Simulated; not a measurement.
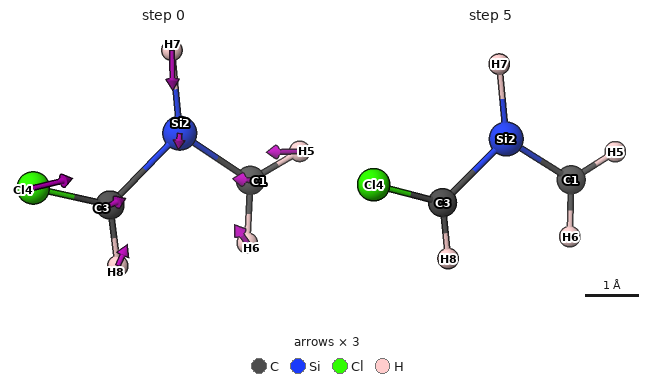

The structure of C₂H₄ClSi (charge +1) before (left) and after (right) a relaxation, at one scale. The purple arrows give the displacements, magnified 3 times.

The picture is a ball-and-stick view, seen from a free direction.



Computed with an electronic-structure code, RKS PBE-D4/def2-SVP. Set-up: force threshold 0.03 eV/Å; at most 250 steps.

Describe what moved and what it gained.

The largest move after the best rigid fit is that of Cl4, 0.31 Å. By element the largest moves are Cl 0.31 Å, H 0.27 Å, C 0.14 Å, Si 0.11 Å. Some distances before and after: Si2–C3 2.022 → 1.824 Å, C1–Si2 1.949 → 1.764 Å, C3–Cl4 1.834 → 1.661 Å, Si2–H7 1.643 → 1.484 Å. Bond angles that change, for instance: C1–Si2–C3 108.6° → 110.9°. The energy falls by 171.5 kJ/mol in 5 geometry steps. The largest force component goes from 3.3 to 0.02 eV/Å. Cost: 3.9 s on 2 threads of AMD EPYC 9B45 (shared host).
